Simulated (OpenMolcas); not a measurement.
# PN (phosphorus nitride), step by step

Aim: the energy (UHF/STO-3G), then the energy (CASSCF(4,4)/STO-3G), then a single-point energy (CASPT2(4,4)/STO-3G), then a single-point energy (SC-NEVPT2(4,4)/STO-3G), then the energy (MRCI(4,4)/STO-3G) of PN (phosphorus nitride). 

The results are computed with OpenMolcas 26.06.

1 further run of the same task is left out (for a known fault of the program).

## Step 1: The system as given

The species is PN (2 atoms), meant as a singlet with charge 0. SMILES: `N#P`. The bond length is the measured one.

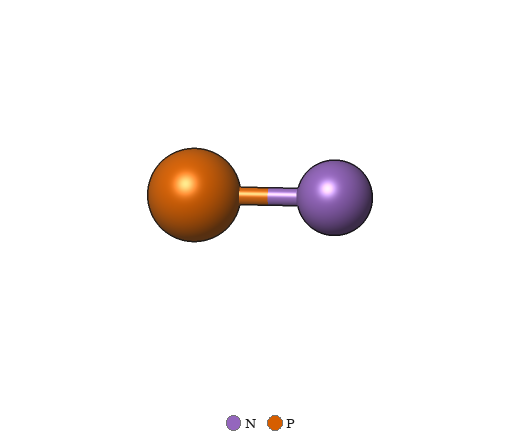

Viewed from a chosen angle; nitrogen purple, phosphorus orange.

## Step 2: The energy at UHF/STO-3G (run 1)

Contents of geom.xyz:

```xyz
2

N      0.000000     0.000000     0.000000
P      0.000000     0.000000     1.490866
```

Contents of step1.inp:

```
>>> EXPORT MOLCAS_PRINT=2

&GATEWAY
 BasLib=$CurrDir
 Coord=geom.xyz
 Basis=STO-3G
 Group=NoSym

&SEWARD

&SCF
 UHF
 Scramble=0.25
 PrOrbitals=1 1
```

The basis set STO-3G is read from a file made from the Basis Set Exchange's data (not shown).

Run with:

```sh
$ export MOLCAS_MEM=1860
$ pymolcas step1.inp > step1.log
```

The log of the run:

```text
--- Start Module: gateway ---
[...]
--- Stop Module: gateway /rc=_RC_ALL_IS_WELL_ ---
--- Start Module: seward ---
[...]
      Basis functions           14
--- Stop Module: seward /rc=_RC_ALL_IS_WELL_ ---
--- Start Module: scf ---
[...]
       Convergence after  21 Iterations
[...]
::    Total SCF energy                               -390.6231664630
[...]
      Total spin, S                                     0.6091651119
[...]
      Total electronic charge=   22.000000
      Total            charge=   -0.000000
[...]
      Dipole Moment (debye):
      Origin of the operator (angstrom)=    0.0000    0.0000    1.0267
                   X= -4.5606E-06               Y=  4.0379E-06               Z=  1.6592E+00           Total=  1.6592E+00
      Quadrupole Moment (debye*angstrom):
[...]
--- Stop Module: scf /rc=_RC_ALL_IS_WELL_ ---
[...]
```

Run time: 1.7 s. Hardware: 1 thread of Arm Neoverse V2, shared host; peak memory 0.37 GiB.

## Step 3: A single-point energy at CASSCF(4,4)/STO-3G (run 2)

geom.xyz is that of step 2.

Contents of step2.input:

```
* NP CASSCF

&GATEWAY
  BasLib = $CurrDir
  Coord = geom.xyz
  Basis = STO-3G
  Group = NoSym

&SEWARD

&RASSCF
  FileOrb = $CurrDir/step1.UnaOrb
  Spin = 1
  Nactel = 4 0 0
  Inactive = 9
  Ras2 = 4
  OrbListing = Nothing
```

The basis set STO-3G is read from a file made from the Basis Set Exchange's data (not shown).

Run with:

```sh
$ export MOLCAS_MEM=1860
$ pymolcas step2.input > step2.log
```

The log of the run:

```text
--- Start Module: gateway ---
[...]
--- Stop Module: gateway /rc=_RC_ALL_IS_WELL_ ---
--- Start Module: seward ---
[...]
      Basis functions           14
--- Stop Module: seward /rc=_RC_ALL_IS_WELL_ ---
--- Start Module: rasscf ---
[...]
      Number of active orbitals                  4
[...]
      Spin quantum number                      0.0
[...]
      Active orbitals                            4
[...]
      Number of CSFs                            20
[...]
      Number of root(s) required                 1
[...]
      Convergence after  5 iterations
[...]
      printout of CI-coefficients larger than  0.05 for root  1
      energy=    -390.712899
      conf/sym  1111     Coeff  Weight
             1  2200  -0.93479 0.87384
             6  2020   0.19888 0.03955
            10  udud  -0.16949 0.02873
            14  0202   0.19888 0.03955
            15  uudd  -0.08850 0.00783
            20  0022  -0.08987 0.00808
      Natural orbitals and occupation numbers for root  1
      sym 1:   1.865742   1.865742   0.134258   0.134258
      ************************************************************************************************************************
      *                                                    Final results                                                     *
[...]
::    RASSCF root number  1 Total energy:   -390.71289862
[...]
      Total electronic charge=   22.000000
      Total            charge=   -0.000000
[...]
      Dipole Moment (debye):
      Origin of the operator (angstrom)=    0.0000    0.0000    1.0267
                   X=  1.4424E-06               Y= -1.8299E-06               Z=  1.7793E+00           Total=  1.7793E+00
      Quadrupole Moment (debye*angstrom):
[...]
--- Stop Module: rasscf /rc=_RC_ALL_IS_WELL_ ---
[...]
```

It took 1.4 s on 1 thread of Arm Neoverse V2, shared host; peak memory 0.37 GiB.

## Step 4: A single-point energy at CASPT2(4,4)/STO-3G (run 3)

geom.xyz is that of step 3.

Contents of step3.inp:

```
* NP CASPT2

&GATEWAY
  BasLib=$CurrDir
  Coord=geom.xyz
  Basis=STO-3G
  Group=NoSym

&SEWARD

&RASSCF
  FileOrb=$CurrDir/step2.RasOrb
  Spin=1
  Nactel=4 0 0
  Inactive=9
  Ras2=4
  OrbListing=Nothing

&CASPT2
  Imaginary=0.1
  Frozen=6
```

The basis set STO-3G is read from a file made from the Basis Set Exchange's data (not shown).

Run with:

```sh
$ export MOLCAS_MEM=1860
$ pymolcas step3.inp > step3.log
```

The log of the run:

```text
--- Start Module: gateway ---

                                              &GATEWAY

                       available to each process: 1.9 GB of memory, 1 thread

 Basis Set     1 Label: N.STO-3G
 Basis set is read from library:.
 basistype.tbl is not found

 Basis Set     2 Label: P.STO-3G
 Basis set is read from library:.
 basistype.tbl is not found

++    Symmetry information:
      ---------------------

                    Character Table for C1

                             E
                    a        1  x, y, xy, Rz, z, xz, Ry, yz, Rx, I
--

++    Basis set information:
      ----------------------

      Basis set label: N.STO-3G.........

      Electronic valence basis set:
      ------------------
      Associated Effective Charge   7.000000 au
      Associated Actual Charge      7.000000 au
      Nuclear Model: Point charge

      Shell  nPrim  nBasis  Cartesian Spherical Contaminant
         s       6       2        X
         p       3       1        X

      Basis set label: P.STO-3G.........

[... 72 lines left out ...]
      Nuclear repulsion energy =   37.26935023
[... 77 lines left out ...]
      Convergence after  4 iterations
[... 10 lines left out ...]
      printout of CI-coefficients larger than  0.05 for root  1
[... 1 line left out ...]
      conf/sym  1111     Coeff  Weight
[... 11 lines left out ...]
      *                                                    Final results                                                     *
[... 6 lines left out ...]
      RASSCF energy for state  1                   -390.71289864
[... 12 lines left out ...]
::    RASSCF root number  1 Total energy:   -390.71289864
[... 29 lines left out ...]
      Dipole Moment (debye):
[... 13 lines left out ...]
      Spin density orbitals for root   1 are written to the SPDORB.1 file
[... 52 lines left out ...]
      Imaginary shift                            0.10
[... 3 lines left out ...]
--------------------------------------------------------------------------------
 Estimated memory requirements:
  POLY3 :                   250840
  RHS:                      252592
  SIGMA :                   250768
  PRPCTL:                        0
 Available workspace:    232490338

++ CASPT2 computation for group   1

********************************************************************************
 Multi-State initialization phase begins for group   1
--------------------------------------------------------------------------------
********************************************************************************
 Compute H0 matrices for state    1
--------------------------------------------------------------------------------
--------------------------------------------------------------------------------
 H0 matrices have been computed.

********************************************************************************
  CASPT2 EQUATION SOLUTION
--------------------------------------------------------------------------------
 Invalid disk address                    -8
 I/O error in DaFile_checkarg
 Unit =                    45

--- Stop Module: caspt2 /rc=-6 ---

.########################.
.# Non-zero return code #.
.########################.

    Timing: Wall=1.25 User=0.95 System=0.30
```

Wall time 1.5 s (1 thread of Arm Neoverse V2, shared host); peak memory 0.37 GiB.

The job broke off with an error.

## Step 5: The energy at SC-NEVPT2(4,4)/STO-3G (run 4)

geom.xyz is that of step 4.

Contents of step4.input:

```
* NP NEVPT2
>>> EXPORT MOLCAS_PRINT=2

&GATEWAY
  BasLib
  $CurrDir
  Coord
  geom.xyz
  Basis
  STO-3G
  Group
  NoSym

&SEWARD

&RASSCF
  FileOrb
  $CurrDir/step2.RasOrb
  Spin
  1
  Nactel
  4 0 0
  Inactive
  9
  Ras2
  4
  OrbListing
  Nothing

&CASPT2
  SC-NEVPT2
  Frozen
  6
```

The basis set STO-3G is read from a file made from the Basis Set Exchange's data (not shown).

Run with:

```sh
$ export MOLCAS_MEM=1860
$ pymolcas step4.input > step4.log
```

The log of the run:

```text
--- Start Module: gateway ---
[...]
--- Stop Module: gateway /rc=_RC_ALL_IS_WELL_ ---
[...]
      Basis functions           14
[...]
--- Start Module: rasscf ---
[...]
      Number of active orbitals                  4
[...]
      Spin quantum number                      0.0
[...]
      Active orbitals                            4
[...]
      Number of CSFs                            20
[...]
      Number of root(s) required                 1
[...]
      Convergence after  4 iterations
[...]
      printout of CI-coefficients larger than  0.05 for root  1
      energy=    -390.712899
      conf/sym  1111     Coeff  Weight
             1  2200  -0.93479 0.87383
             6  2020   0.19931 0.03972
            10  udud  -0.17034 0.02902
            14  0202   0.19931 0.03972
            15  uudd  -0.08849 0.00783
            20  0022  -0.08988 0.00808
      Natural orbitals and occupation numbers for root  1
      sym 1:   1.865735   1.865735   0.134265   0.134265
      ************************************************************************************************************************
      *                                                    Final results                                                     *
[...]
::    RASSCF root number  1 Total energy:   -390.71289864
[...]
      Total electronic charge=   22.000000
      Total            charge=   -0.000000
[...]
      Dipole Moment (debye):
      Origin of the operator (angstrom)=    0.0000    0.0000    1.0267
                   X= -1.1701E-07               Y= -2.0065E-07               Z=  1.7797E+00           Total=  1.7797E+00
      Quadrupole Moment (debye*angstrom):
[...]
--- Stop Module: rasscf /rc=_RC_ALL_IS_WELL_ ---
--- Start Module: caspt2 ---
[...]
 ###    WARNING: User changed nr of frozen orbitals.                         ###
 ###############################################################################
[...]
      E2 (Variational):          -0.0415594350
[...]
      E2 (Variational):          -0.0414076471
      Total energy:            -390.7543062874
[...]
      Reference weight:           0.97924
[...]
::    SC-NEVPT2 Root  1     Total energy:   -390.75430629
[...]
--- Stop Module: caspt2 /rc=_RC_ALL_IS_WELL_ ---
[...]
```

It took 1.5 s on 1 thread of Arm Neoverse V2, shared host; peak memory 0.37 GiB.

## Step 6: The energy at MRCI(4,4)/STO-3G (run 5)

geom.xyz is that of step 5.

Contents of step5.input:

```
&gateway
 baslib=$CurrDir
 coord=geom.xyz
 basis=STO-3G
 group=NoSym

&seward

&rasscf
 fileorb=$CurrDir/step2.RasOrb
 spin=1
 nactel=4 0 0
 inactive=9
 ras2=4
 orblisting=Nothing

&motra
 lumorb
 frozen=6

&guga
 electrons=10
 spin=1
 inactive=3
 active=4
 ciall=1

&mrci
 sdci
```

The basis set STO-3G is read from a file made from the Basis Set Exchange's data (not shown).

Run with:

```sh
$ export MOLCAS_MEM=1860
$ pymolcas step5.input > step5.log
```

The log of the run:

```text
--- Start Module: gateway ---
[...]
--- Stop Module: gateway /rc=_RC_ALL_IS_WELL_ ---
[...]
      Basis functions           14
[...]
      Number of active orbitals                  4
[...]
      Spin quantum number                      0.0
[...]
      Active orbitals                            4
[...]
      Number of CSFs                            20
[...]
      Number of root(s) required                 1
[...]
      Convergence after  4 iterations
[...]
      printout of CI-coefficients larger than  0.05 for root  1
      energy=    -390.712899
      conf/sym  1111     Coeff  Weight
             1  2200  -0.93479 0.87383
             6  2020   0.19931 0.03972
            10  udud  -0.17034 0.02902
            14  0202   0.19931 0.03972
            15  uudd  -0.08849 0.00783
            20  0022  -0.08988 0.00808
      Natural orbitals and occupation numbers for root  1
      sym 1:   1.865735   1.865735   0.134265   0.134265
      ************************************************************************************************************************
      *                                                    Final results                                                     *
[...]
::    RASSCF root number  1 Total energy:   -390.71289864
[...]
      Dipole Moment (debye):
      Origin of the operator (angstrom)=    0.0000    0.0000    1.0267
                   X= -1.1701E-07               Y= -2.0065E-07               Z=  1.7797E+00           Total=  1.7797E+00
      Quadrupole Moment (debye*angstrom):
[...]
      *** WARNING: Default frozen orbitals is overwritten by user input.
      *** Default values:   6
[...]
--- Start Module: guga ---
[...]
--- Stop Module: guga /rc=_RC_ALL_IS_WELL_ ---
--- Start Module: mrci ---
[...]
       (But an ACPF correction will be computed)
       USE THE DEFAULT ACPF G-VALUE GFAC=  0.20000000000000001
[...]
                      CI ENERGY:  -390.76562063
[...]
                ACPF CORRECTION:    -0.00152745
[...]
      Total electronic charge=   22.000000
      Total            charge=   -0.000000
[...]
     ACPF CORRECTION:     -0.00152745
[...]
  CI State   1     Total energy:   -390.76562063     QDav:     -0.00192324     QACPF:     -0.00152745
[...]
--- Stop Module: mrci /rc=_RC_ALL_IS_WELL_ ---
[...]
```

Run time: 1.7 s. Hardware: 1 thread of Arm Neoverse V2, shared host; peak memory 0.36 GiB.

## Step 7: What came out

| quantity | value |
| --- | --- |
| run 1, UHF/STO-3G: total energy | -390.62317 Eh |
| run 1, UHF/STO-3G: dipole moment | 1.66 D |
| run 1, UHF/STO-3G: HOMO energy | -8.79 eV |
| run 1, UHF/STO-3G: LUMO energy | 7.50 eV |
| run 1, UHF/STO-3G: HOMO–LUMO gap | 16.29 eV |
| run 1, UHF/STO-3G: ⟨S²⟩ | 0.980 |
| run 2, CASSCF(4,4)/STO-3G: total energy | -390.71290 Eh |
| run 2, CASSCF(4,4)/STO-3G: dipole moment (CASSCF density) | 1.78 D |
| run 4, SC-NEVPT2(4,4)/STO-3G: total energy | -390.75431 Eh |
| run 4, SC-NEVPT2(4,4)/STO-3G: dipole moment (CASSCF density) | 1.78 D |
| run 5, MRCI(4,4)/STO-3G: total energy | -390.76562 Eh |
| run 5, MRCI(4,4)/STO-3G: dipole moment (CASSCF density) | 1.78 D |
| run 3, CASPT2(4,4)/STO-3G | no result (crashed) |

What this shows: ⟨S²⟩ (run 1, UHF/STO-3G) is 0.98 where a pure singlet has 0.00: the reference is spin-contaminated. 1 of the 5 runs did not end normally.
